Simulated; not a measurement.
A series of calculations on GeH4OCl

**1. Relaxation**

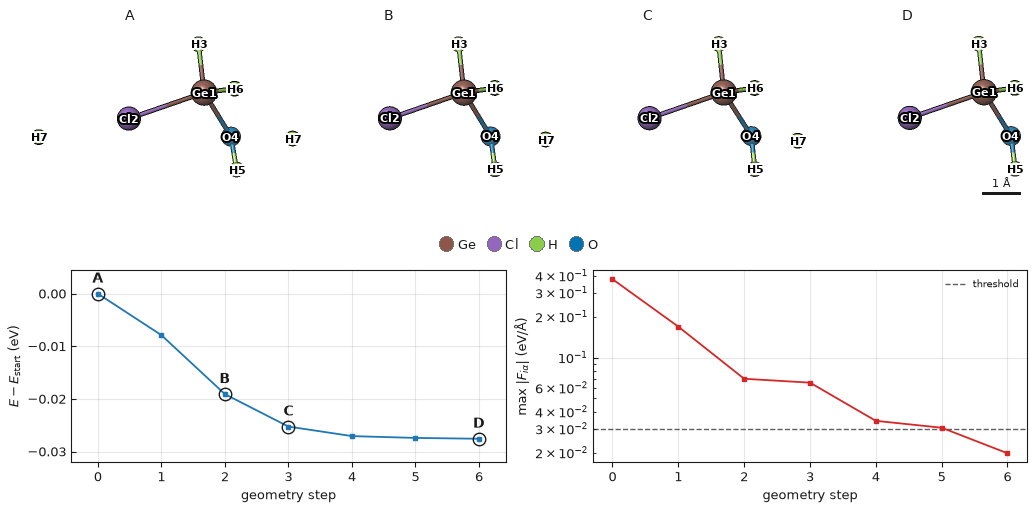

Frames of a relaxation of GeH4OCl (multiplicity 2), marked on the history of the run. The picture is a ball-and-stick view, seen at a tilt.

The run was meant to prepare an end point of a later path (reaction) calculation, from a guessed geometry; whether the relaxed structure still is that end point isn't judged here.

Level of theory: UKS PBE-D4/def2-SVP.

Input
```yaml
crystal:
  periodic: [false, false, false]
  atoms:
    - { symbol: Ge, position_ang: [0.00662, -0.063168, -0.109609] }
    - { symbol: Cl, position_ang: [-0.11531, 0.031563, 2.096047] }
    - { symbol: H, position_ang: [1.47944, 0.093029, -0.533529] }
    - { symbol: O, position_ang: [-0.820261, 1.354893, -0.814363] }
    - { symbol: H, position_ang: [-1.775916, 1.38962, -0.618845] }
    - { symbol: H, position_ang: [-0.691307, -1.391134, -0.50833] }
    - { symbol: H, position_ang: [0.023134, -0.021703, 4.665029] }
magnetization:
  spin_polarized: true
  initial_magnetization: 1
basis:
  gaussian: { orbitals: def2-SVP }
hamiltonian:
  xc: pbe
  dispersion: d4
relax:
  f_tol: 0.03
  max_steps: 50
output:
  orbitals: {}
```

Launched with:
```bash
dft run input.yaml --threads 2 --pin off --max-ram 3072MiB --backend cpu --events-out ev --progress --plain --runs-dir out
```

Question: What happens along the run?

Answer: After 6 geometry steps the energy has fallen by 0.028 eV. Largest force component: 0.38 eV/Å at the start, 0.02 eV/Å at the end. H7 moves most after the best rigid fit: 0.51 Å. Largest moves by element: H 0.51 Å, Cl 0.11 Å, O 0.09 Å, Ge 0.08 Å. Among the contacts that change: Ge1–Cl2 2.211 → 2.185 Å. Bond angles that change, for instance: Ge1–O4–H5 113.7° → 111.2°. From step 0 to 2: H7 moves most (0.15 Å), energy −0.019 eV. From step 2 to 3: H7 moves most (0.17 Å), energy −0.006 eV. From step 3 to 6: H7 moves most (0.19 Å), energy −0.002 eV.

```csv
step,"E − E(0), eV","largest force component, eV/Å"
0,0.0000,0.3771
1,-0.0079,0.1687
2,-0.0191,0.0698
3,-0.0253,0.0653
4,-0.0271,0.0342
5,-0.0274,0.0304
6,-0.0276,0.0198
```

Limits of the set-up: the start holds two separate molecules, 2.6 Å apart at their closest, whose relative position is a soft coordinate.

**2. Relaxation**

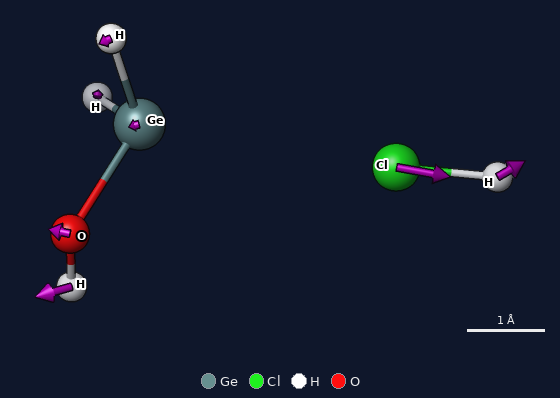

A relaxation of GeH₄OCl (multiplicity 2). The starting structure is drawn; purple arrows show the displacements, magnified 10 times. The two geometries are superimposed by the best rigid fit.

A ball-and-stick model, seen face on.

The run was meant to prepare an end point of a later path (reaction) calculation, from a guessed geometry; whether the relaxed structure still is that end point isn't judged here.

Computed with UKS PBE-D4/def2-SVP.

Input
```yaml
crystal:
  periodic: [false, false, false]
  atoms:
    - { symbol: Ge, position_ang: [-0.002328, -0.041877, -0.230722] }
    - { symbol: Cl, position_ang: [-0.0283, 0.01317, 3.190026] }
    - { symbol: H, position_ang: [1.448167, 0.063844, -0.805022] }
    - { symbol: O, position_ang: [-0.82871, 1.412678, -0.939569] }
    - { symbol: H, position_ang: [-1.79034, 1.318946, -0.790234] }
    - { symbol: H, position_ang: [-0.717339, -1.339137, -0.776575] }
    - { symbol: H, position_ang: [0.02525, -0.034524, 4.528496] }
magnetization:
  spin_polarized: true
  initial_magnetization: 1
basis:
  gaussian: { orbitals: def2-SVP }
hamiltonian:
  xc: pbe
  dispersion: d4
relax:
  f_tol: 0.03
  max_steps: 50
```

Launched with:
```bash
dft run input.yaml --threads 2 --pin off --max-ram 3072MiB --backend cpu --events-out ev --progress --plain --runs-dir out
```

> What happened in the run?

The largest move after the best rigid fit is that of Cl2, 0.074 Å. By element the largest moves are Cl 0.074 Å, H 0.055 Å, O 0.031 Å, Ge 0.016 Å. Near-neighbour distances that change, for instance: Ge1–Cl2 3.421 → 3.510 Å, Cl2–H7 1.340 → 1.303 Å. Bond angles that change, for instance: Ge1–O4–H5 108.1° → 110.1°. The energy falls by 1.98 kJ/mol in 4 geometry steps. Largest force component: 0.94 eV/Å at the start, 0.019 eV/Å at the end. Cost: 12 s on 2 threads of Arm Neoverse V1, on a shared host, peak memory 0.14 GiB.

Limits of the set-up: the start holds two separate molecules, 3.4 Å apart at their closest, whose relative position is a soft coordinate.

**3. Path**

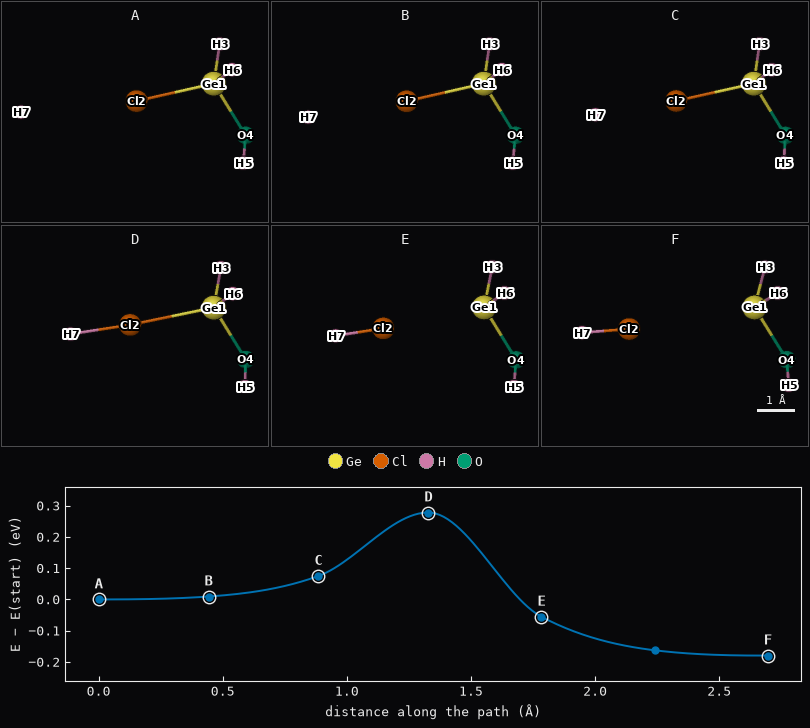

A nudged-elastic-band calculation for GeH$_{4}$OCl (multiplicity 2), made up at the start of GeH3OCl and H. Images are numbered from 0 (start) to 6 (end). Frames A to F are images 0, 1, 2, 3, 4, 6. The picture is a ball-and-stick view, seen face on.

All numbers below come from UKS PBE-D4/def2-SVP.

Input file:
```yaml
crystal:
  periodic: [false, false, false]
  atoms:
    - { symbol: Ge, position_ang: [-0.002719, -0.057801, -0.192365] }
    - { symbol: Cl, position_ang: [-0.1231, 0.03654, 1.987293] }
    - { symbol: H, position_ang: [1.469329, 0.09196, -0.622362] }
    - { symbol: O, position_ang: [-0.823857, 1.364298, -0.902864] }
    - { symbol: H, position_ang: [-1.770495, 1.380063, -0.666231] }
    - { symbol: H, position_ang: [-0.691642, -1.385128, -0.603907] }
    - { symbol: H, position_ang: [0.048884, -0.036831, 5.176836] }
magnetization:
  spin_polarized: true
  initial_magnetization: 1
basis:
  gaussian: { orbitals: def2-SVP }
hamiltonian:
  xc: pbe
  dispersion: d4
neb:
  order_check: false
  images: 5
  f_tol: 0.05
  max_iterations: 60
  final_atoms:
    - { symbol: Ge, position_ang: [-0.00363532, -0.04213194, -0.24275595] }
    - { symbol: Cl, position_ang: [-0.04165313, 0.02789332, 3.26609703] }
    - { symbol: H, position_ang: [1.44995668, 0.06882053, -0.81088519] }
    - { symbol: O, position_ang: [-0.8240574, 1.39998623, -0.97761326] }
    - { symbol: H, position_ang: [-1.79020275, 1.33802509, -0.85059458] }
    - { symbol: H, position_ang: [-0.70326312, -1.35517324, -0.77337121] }
    - { symbol: H, position_ang: [0.01925503, -0.04431899, 4.56552315] }
  initial_path:
    images:
      - { positions_ang: [[-0.002719, -0.057801, -0.192365], [-0.1231, 0.03654, 1.987293], [1.469329, 0.09196, -0.622362], [-0.823857, 1.364298, -0.902864], [-1.770495, 1.380063, -0.666231], [-0.691642, -1.385128, -0.603907], [0.048884, -0.036831, 5.176836]] }
      - { positions_ang: [[-0.00145102, -0.03868952, -0.12802696], [-0.08317229, 0.02489067, 2.14841011], [1.46742018, 0.06106261, -0.58588976], [-0.82647929, 1.3906146, -0.79905581], [-1.77669679, 1.32412688, -0.7159385], [-0.70371246, -1.34534485, -0.57453679], [0.03049167, -0.02355938, 4.8314377]] }
      - { positions_ang: [[-0.00018304, -0.01957805, -0.06368892], [-0.04324457, 0.01324135, 2.30952723], [1.46551136, 0.03016522, -0.54941753], [-0.82910159, 1.41693119, -0.69524762], [-1.78289858, 1.26819076, -0.76564599], [-0.71578293, -1.30556171, -0.54516658], [0.01209935, -0.01028776, 4.48603941]] }
      - { positions_ang: [[0.00108494, -0.00046657, 0.00064912], [-0.00331686, 0.00159202, 2.47064434], [1.46360254, -0.00073217, -0.51294529], [-0.83172388, 1.44324779, -0.59143942], [-1.78910037, 1.21225464, -0.81535349], [-0.72785339, -1.26577856, -0.51579637], [-0.00629298, 0.00298386, 4.14064111]] }
      - { positions_ang: [[-0.00048848, -0.01435503, -0.0804859], [-0.01609562, 0.01035912, 2.73579524], [1.45905392, 0.02245207, -0.61225859], [-0.82916839, 1.42882727, -0.72016404], [-1.78946783, 1.25417812, -0.82710052], [-0.71965663, -1.29557679, -0.60165465], [0.00222303, -0.01278376, 4.28226846]] }
      - { positions_ang: [[-0.0020619, -0.02824349, -0.16162093], [-0.02887437, 0.01912622, 3.00094613], [1.4545053, 0.0456363, -0.71157189], [-0.82661289, 1.41440675, -0.84888865], [-1.78983529, 1.2961016, -0.83884755], [-0.71145988, -1.32537502, -0.68751293], [0.01073903, -0.02855137, 4.4238958]] }
      - { positions_ang: [[-0.00363532, -0.04213194, -0.24275595], [-0.04165313, 0.02789332, 3.26609703], [1.44995668, 0.06882053, -0.81088519], [-0.8240574, 1.39998623, -0.97761326], [-1.79020275, 1.33802509, -0.85059458], [-0.70326312, -1.35517324, -0.77337121], [0.01925503, -0.04431899, 4.56552315]] }
```

Command:
```bash
dft run input.yaml --threads 2 --pin off --max-ram 3072MiB --backend cpu --events-out ev --progress --plain --runs-dir out
```

What happens along the path, and what is the barrier?

Answer. Forward barrier 0.278 eV, backward barrier 0.458 eV, with image 3 at the top; the reaction energy is −0.180 eV. Breaking: Ge1–Cl2 (2.19 → 2.36 at the top → 3.51 Å). Forming: Cl2–H7 (3.20 → 1.66 at the top → 1.30 Å). The band is converged.

Limits of the set-up: the start holds two separate molecules, 3.2 Å apart at their closest, whose relative position is a soft coordinate.

Cost: 81 s on 2 threads of Arm Neoverse V1 (shared host), peak memory 0.15 GiB.
